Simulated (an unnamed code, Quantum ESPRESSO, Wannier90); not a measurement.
# Ballistic channels from Wannier functions: straight Mg chain, spacing 3.00 Å, part 3 of 5

How many channels does the wire offer, and does a small Wannier basis get them right? The wire: straight Mg chain, spacing 3.00 Å.

Quantum ESPRESSO 7.5 and Wannier90 3.1.0; plane-wave DFT, PBE, GBRV ultrasoft pseudopotentials; cross-check by the unnamed code with PAW datasets.

So far. Step 2 (Self-consistent run): The run needed 11 iterations to bring the estimated error under 1e-07 Ry.

### 6. Localisation, bands and conductance

Level of this step: maximally localised Wannier functions and ballistic conductance; plane-wave DFT, PBE, GBRV ultrasoft pseudopotentials (Wannier90).

After disentangling and localising, transport_mode = bulk builds principal layers from hoppings within dist_cutoff and counts open channels.

wan.win reads:

```
num_wann = 4
num_bands = 15
num_iter = 200
num_print_cycles = 20
conv_tol = 1e-8
conv_window = 5
guiding_centres = true
dis_num_iter = 1500
dis_conv_tol = 1e-8
dis_win_min = -12.1225
dis_win_max = 7.8775
dis_froz_max = 0.3775
search_shells = 120
fermi_energy = -1.1225

transport = true
transport_mode = bulk
one_dim_axis = z
dist_cutoff = 17.9
dist_cutoff_mode = one_dim
tran_win_min = -4.0
tran_win_max = 2.0
tran_energy_step = 0.02

bands_plot = true
bands_num_points = 96
begin kpoint_path
G 0.0 0.0 0.0 Z 0.0 0.0 0.5
end kpoint_path

begin projections
Mg:s;p
end projections

begin unit_cell_cart
ang
  8.0000000000 0.0000000000 0.0000000000
  0.0000000000 8.0000000000 0.0000000000
  0.0000000000 0.0000000000 3.0000000000
end unit_cell_cart

begin atoms_frac
  Mg 0.0000000000 0.0000000000 0.0000000000
end atoms_frac

mp_grid = 1 1 12
begin kpoints
  0.0 0.0 0.0000000000
  0.0 0.0 0.0833333333
  0.0 0.0 0.1666666667
  0.0 0.0 0.2500000000
  0.0 0.0 0.3333333333
  0.0 0.0 0.4166666667
  0.0 0.0 0.5000000000
  0.0 0.0 0.5833333333
  0.0 0.0 0.6666666667
  0.0 0.0 0.7500000000
  0.0 0.0 0.8333333333
  0.0 0.0 0.9166666667
end kpoints
```

Started as:

```sh
OMP_NUM_THREADS=1 wannier90.x wan > wan.run.log
```

The program printed:

```text
[banner, memory and clock lines left out]
+---------------------------------------------------+
             |                                                   |
             |                   WANNIER90                       |
             |                                                   |
             +---------------------------------------------------+
             |                                                   |
             |        Welcome to the Maximally-Localized         |
             |        Generalized Wannier Functions code         |
             |                             |
             |                                                   |
             |                                                   |
             |  Wannier90 Developer Group:                       |
             |    Giovanni Pizzi    (EPFL)                       |
             |    Valerio Vitale    (Cambridge)                  |
             |    David Vanderbilt  (Rutgers University)         |
             |    Nicola Marzari    (EPFL)                       |
             |    Ivo Souza         (Universidad del Pais Vasco) |
             |    Arash A. Mostofi  (Imperial College London)    |
             |    Jonathan R. Yates (University of Oxford)       |
             |                                                   |
             |  For the full list of Wannier90 3.x authors,      |
             |  please check the code documentation and the      |
             |  README on the GitHub page of the code            |
             |                                                   |
             |                                                   |
             |                                                   |
             |  [ref] "Wannier90 as a community code:            |
             |        new features and applications",            |
             |        165902 (2020).                             |
             |            |
             |                                                   |
             |  in any publications arising from the use of      |
             |                                                   |
             |  [ref] "Maximally Localized Generalised Wannier   |
             |         Functions for Composite Energy Bands"     |
             |         N. Marzari and D. Vanderbilt              |
             |         Phys. Rev. B 56 12847 (1997)              |
             |                                                   |
             |  [ref] "Maximally Localized Wannier Functions     |
             |         for Entangled Energy Bands"               |
             |         I. Souza, N. Marzari and D. Vanderbilt    |
             |         Phys. Rev. B 65 035109 (2001)             |
             |                                                   |
             |                                                   |
             | Copyright (c) 1996-2020                           |
             |        The Wannier90 Developer Group and          |
             |        individual contributors                    |
             |                                                   |
             |      Release: 3.1.0        5th March    2020      |
             |                                                   |
             | This program is free software; you can            |
             | redistribute it and/or modify it under the terms  |
             | of the GNU General Public License as published by |
             | the Free Software Foundation; either version 2 of |
             | the License, or (at your option) any later version|
             |                                                   |
             | This program is distributed in the hope that it   |
             | will be useful, but WITHOUT ANY WARRANTY; without |
             | even the implied warranty of MERCHANTABILITY or   |
             | FITNESS FOR A PARTICULAR PURPOSE. See the GNU     |
             | General Public License for more details.          |
             |                                                   |
             | You should have received a copy of the GNU General|
             | Public License along with this program; if not,   |
             | write to the Free Software Foundation, Inc.,      |
             | 675 Mass Ave, Cambridge, MA 02139, USA.           |
             |                                                   |
             +---------------------------------------------------+
[date or host left out]
             +---------------------------------------------------+

 ******************************************************************************
 * -> Using CODATA 2006 constant values                                       *
 *    (                      *
 * -> Using Bohr value from CODATA                                            *
 ******************************************************************************

 Running in serial (with parallel executable)

                                    ------
                                    SYSTEM
                                    ------

                              Lattice Vectors (Ang)
                    a_1     8.000000   0.000000   0.000000
                    a_2     0.000000   8.000000   0.000000
                    a_3     0.000000   0.000000   3.000000

                   Unit Cell Volume:     192.00000  (Ang^3)

                        Reciprocal-Space Vectors (Ang^-1)
                    b_1     0.785398   0.000000   0.000000
                    b_2     0.000000   0.785398   0.000000
                    b_3     0.000000   0.000000   2.094395

 *----------------------------------------------------------------------------*
 |   Site       Fractional Coordinate          Cartesian Coordinate (Ang)     |
 +----------------------------------------------------------------------------+
 | Mg   1   0.00000   0.00000   0.00000   |    0.00000   0.00000   0.00000    |
 *----------------------------------------------------------------------------*
                                ------------
                                K-POINT GRID
                                ------------

             Grid size =  1 x  1 x 12      Total points =   12

 *---------------------------------- MAIN ------------------------------------*
 |  Number of Wannier Functions               :                 4             |
 |  Number of Objective Wannier Functions     :                 4             |
 |  Number of input Bloch states              :                15             |
 |  Output verbosity (1=low, 5=high)          :                 1             |
[...]
O_D=      0.1622978 O_OD=      2.6675867 O_TOT=     13.2962272 <-- SPRD
 Delta: O_D= -0.8076694E-01 O_OD= -0.3039844E-01 O_TOT= -0.1111654E+00 <-- DLTA
 Cycle:     40
  WF centre and spread    1  ( -0.976192, -0.868259,  0.033130 )     3.08473661
  WF centre and spread    2  ( -0.000721, -0.005994,  1.500062 )     3.05128671
  WF centre and spread    3  (  1.249997, -0.311434, -0.016683 )     3.03056248
  WF centre and spread    4  ( -0.239979,  1.234801, -0.016370 )     3.16364839
  Sum of centres and spreads (  0.033105,  0.049114,  1.500139 )    12.33023418

     40    -0.296E-03     0.0688689623       12.3302341839       0.18  <-- CONV
        O_D=      0.0465240 O_OD=      1.8173675 O_TOT=     12.3302342 <-- SPRD
 Delta: O_D= -0.5094197E-04 O_OD= -0.2451618E-03 O_TOT= -0.2961038E-03 <-- DLTA
 Cycle:     60
[...]
Sum of centres and spreads (  0.034194,  0.046855,  1.500122 )    12.32906344

     60    -0.381E-05     0.0080582227       12.3290634409       0.19  <-- CONV
        O_D=      0.0474990 O_OD=      1.8152219 O_TOT=     12.3290634 <-- SPRD
 Delta: O_D=  0.4381092E-05 O_OD= -0.8194642E-05 O_TOT= -0.3813551E-05 <-- DLTA
 Cycle:     80
[...]
Sum of centres and spreads (  0.033876,  0.047174,  1.500127 )    12.32902816

     80    -0.927E-06     0.0033787888       12.3290281583       0.20  <-- CONV
        O_D=      0.0474664 O_OD=      1.8152192 O_TOT=     12.3290282 <-- SPRD
 Delta: O_D=  0.4891640E-06 O_OD= -0.1416209E-05 O_TOT= -0.9270452E-06 <-- DLTA
 Cycle:    100
[...]
Sum of centres and spreads (  0.033340,  0.047650,  1.500127 )    12.32899619

    100    -0.965E-06     0.0036585670       12.3289961949       0.21  <-- CONV
        O_D=      0.0474734 O_OD=      1.8151802 O_TOT=     12.3289962 <-- SPRD
 Delta: O_D= -0.3552261E-06 O_OD= -0.6101503E-06 O_TOT= -0.9653765E-06 <-- DLTA

 Writing checkpoint file wan.chk... done

 Cycle:    120
[...]
Sum of centres and spreads (  0.032771,  0.048125,  1.500123 )    12.32896701

    120    -0.181E-05     0.0050067644       12.3289670149       0.22  <-- CONV
        O_D=      0.0474890 O_OD=      1.8151354 O_TOT=     12.3289670 <-- SPRD
 Delta: O_D=  0.2479818E-05 O_OD= -0.4284840E-05 O_TOT= -0.1805021E-05 <-- DLTA
 Cycle:    140
[...]
Sum of centres and spreads (  0.032340,  0.048501,  1.500126 )    12.32893823

    140    -0.890E-06     0.0033012031       12.3289382315       0.22  <-- CONV
        O_D=      0.0474896 O_OD=      1.8151060 O_TOT=     12.3289382 <-- SPRD
 Delta: O_D= -0.3510790E-06 O_OD= -0.5393244E-06 O_TOT= -0.8904034E-06 <-- DLTA
 Cycle:    160
[...]
Sum of centres and spreads (  0.031802,  0.048949,  1.500126 )    12.32890758

    160    -0.931E-06     0.0035980109       12.3289075832       0.23  <-- CONV
        O_D=      0.0474973 O_OD=      1.8150676 O_TOT=     12.3289076 <-- SPRD
 Delta: O_D=  0.3580347E-06 O_OD= -0.1288851E-05 O_TOT= -0.9308159E-06 <-- DLTA
 Cycle:    180
[...]
Sum of centres and spreads (  0.031240,  0.049404,  1.500123 )    12.32887970

    180    -0.172E-05     0.0048846512       12.3288797012       0.24  <-- CONV
        O_D=      0.0475096 O_OD=      1.8150275 O_TOT=     12.3288797 <-- SPRD
 Delta: O_D=  0.2271777E-05 O_OD= -0.3992794E-05 O_TOT= -0.1721017E-05 <-- DLTA
 Cycle:    200
  WF centre and spread    1  ( -0.992928, -0.837502,  0.033449 )     3.09017725
  WF centre and spread    2  ( -0.000063, -0.003726,  1.500007 )     3.01278912
  WF centre and spread    3  (  1.236076, -0.359297, -0.019106 )     3.05229552
  WF centre and spread    4  ( -0.212278,  1.250273, -0.014224 )     3.17359041
  Sum of centres and spreads (  0.030807,  0.049748,  1.500126 )    12.32885230

    200    -0.843E-06     0.0032138212       12.3288523039       0.25  <-- CONV
        O_D=      0.0475116 O_OD=      1.8149981 O_TOT=     12.3288523 <-- SPRD
 Delta: O_D= -0.4847649E-06 O_OD= -0.3585558E-06 O_TOT= -0.8433207E-06 <-- DLTA

 Writing checkpoint file wan.chk... done

 Final State
  WF centre and spread    1  ( -0.992928, -0.837502,  0.033449 )     3.09017725
  WF centre and spread    2  ( -0.000063, -0.003726,  1.500007 )     3.01278912
  WF centre and spread    3  (  1.236076, -0.359297, -0.019106 )     3.05229552
  WF centre and spread    4  ( -0.212278,  1.250273, -0.014224 )     3.17359041
  Sum of centres and spreads (  0.030807,  0.049748,  1.500126 )    12.32885230

         Spreads (Ang^2)       Omega I      =    10.466342618
        ================       Omega D      =     0.047511620
                               Omega OD     =     1.814998066
    Final Spread (Ang^2)       Omega Total  =    12.328852304

 Writing checkpoint file wan.chk... done

 *---------------------------------------------------------------------------*
 |                               PLOTTING                                    |
 *---------------------------------------------------------------------------*

 Translated centres
    translation centre in fractional coordinate:  0.000000  0.000000  0.000000
  WF centre     1  ( -0.992928, -0.837502,  0.033449 )
  WF centre     2  ( -0.000063, -0.003726, -1.499993 )
  WF centre     3  (  1.236076, -0.359297, -0.019106 )
  WF centre     4  ( -0.212278,  1.250273, -0.014224 )

 Calculating interpolated band-structure

 *---------------------------------------------------------------------------*
 |                              TRANSPORT                                    |
 *---------------------------------------------------------------------------*

 Calculation of Quantum Conductance and DoS: bulk mode

 Maximum imaginary part of the real-space Hamiltonian:     0.071241

     Maximum real part of the real-space Hamiltonian at each lattice point
            Lattice point R           Max |H_ij(R)|
                  -7                     0.000000
                  -6                     0.001337
                  -5                     0.004695
                  -4                     0.020474
                  -3                     0.052379
                  -2                     0.244470
                  -1                     1.031662
                   0                     1.299483
                   1                     1.031662
                   2                     0.244470
                   3                     0.052379
                   4                     0.020474
                   5                     0.004695
                   6                     0.001337
                   7                     0.000000

 Number of unit cells inside the principal layer:     6
 Number of Wannier Functions inside the principal layer:    24

 Calculating quantum conductance and density of states... done

 All done: wannier90 exiting
[key lines of the parts left out:]
|  Fermi energy (eV)                         :            -1.123             |
```

Read from the output:

| Property | Result |
| --- | --- |
| lead channels at the Fermi level, one spin | 8.62e-7 |
| total spread | 12.33 Å² |
| gauge-invariant spread | 10.47 Å² |
| largest misfit to plane-wave levels between mesh points, inside the frozen window | 0.04294 eV |

Per spin. Table of quantum conductance of the perfect wire, open channels by energy, zero at the Fermi level:

| energy (eV) | quantum conductance of the perfect wire, open channels |
| --- | --- |
| -4.0000 | 1.1e-8 |
| -3.7600 | 1.000 |
| -3.5000 | 1 |
| -3.2600 | 1 |
| -3.0000 | 1 |
| -2.7600 | 1 |
| -2.5000 | 1 |
| -2.2600 | 1 |
| -2.0000 | 1 |
| -1.7600 | 1 |
| -1.5000 | 1 |
| -1.2600 | 1 |
| -1.0200 | 1 |
| -0.7600 | 1 |
| -0.5000 | 1 |
| -0.2600 | 1.000 |
| 0.0000 | 8.6e-7 |
| 0.2400 | 2.00 |
| 0.5000 | 2 |
| 0.7400 | 3 |
| 1.0000 | 3 |
| 1.2400 | 3 |
| 1.5000 | 4.00 |
| 1.7400 | 4 |
| 2.0000 | 4 |

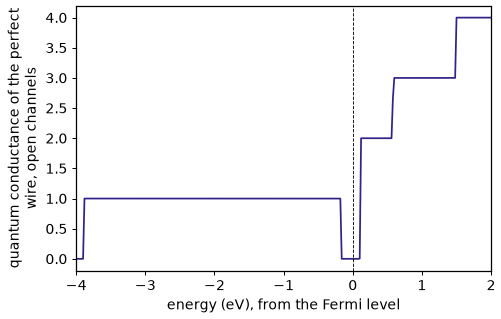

Quantum conductance of the perfect wire, open channels against energy.

Wannier functions:

| no. | x (Å) | y (Å) | z (Å) | spread (Å²) |
| --- | --- | --- | --- | --- |
| 1 | -0.9929 | -0.8375 | 0.03345 | 3.09 |
| 2 | -6.30e-5 | -0.003726 | 1.5 | 3.013 |
| 3 | 1.236 | -0.3593 | -0.01911 | 3.052 |
| 4 | -0.2123 | 1.25 | -0.01422 | 3.174 |

Electronic bands along the path, in eV, zero at the Fermi level; v1 is the highest filled band, c1 the lowest empty one:

| point | v1 | c1 | c2 | c3 |
| --- | --- | --- | --- | --- |
| Γ | -3.89 | 0.11 | 0.11 | 1.49 |
| Z | -0.17 | 0.58 | 3.86 | 3.87 |

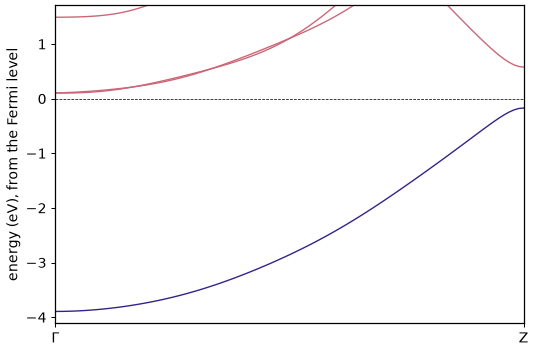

Electronic bands along the path; lines of filled and empty bands in two colours.

Bands and channels are those of the Wannier model: bands that were not projected, and all outside the frozen window, are missing or only approximate.

### 7. Neighbour list from wannier90 -pp, with dis_froz_max − E_F = 0.0

How much does a setting matter? One run is repeated with a change.

wan_w.win is the input of step 6 with these lines changed:

```diff
@@ -11,3 +11,3 @@
 dis_win_max = 7.8775
-dis_froz_max = 0.3775
+dis_froz_max = -1.1225
 search_shells = 120
```

Started as:

```sh
OMP_NUM_THREADS=1 wannier90.x -pp wan_w > wan_w.pp.log
```

### 8. Overlaps and projections

The same post-processing, on the changed run.

wan_w.p2w.in reads:

```
&inputpp
  prefix = 'nscf'
  outdir = './out'
  seedname = 'wan_w'
  write_mmn = .true.
  write_amn = .true.
  write_unk = .false.
/
```

Started as:

```sh
OMP_NUM_THREADS=1 mpirun -n 2 pw2wannier90.x -in wan_w.p2w.in > wan_w.p2w.out
```

[end of part 3 of 5]

[Logs are printed without paths, hosts, clocks, repeated set-up lines and the standing remarks that a program may print on its own settings, such as how far it seeks lower states.]

[Hosts, paths, dates, database ids (printed as entryN), source tags and the programs' standing remarks are cut or masked in the printed files.]

[Maps of the electrostatic potential energy from the unnamed code leave out the sawtooth potential of an applied field or a dipole correction, so their vacuum need not be flat; planar profiles and work functions include it.]
